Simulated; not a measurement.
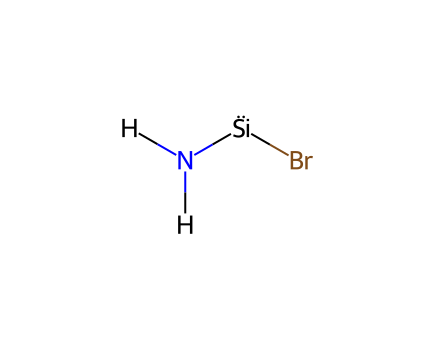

(Drawn from a calculation with the program.)

A structural formula.

**Give its SMILES.**

N[Si]Br

**What is the molecular formula?**

BrH2NSi.

**An optimisation with PBE0-D4/def2-TZVP gave a structure of which point group?**

Cs.

Timing: the PBE0-D4/def2-TZVP relaxation behind this (5 atoms in its input) took 11 s on 4 threads of Arm Neoverse V1. The host was shared with other jobs. The program was a development build.
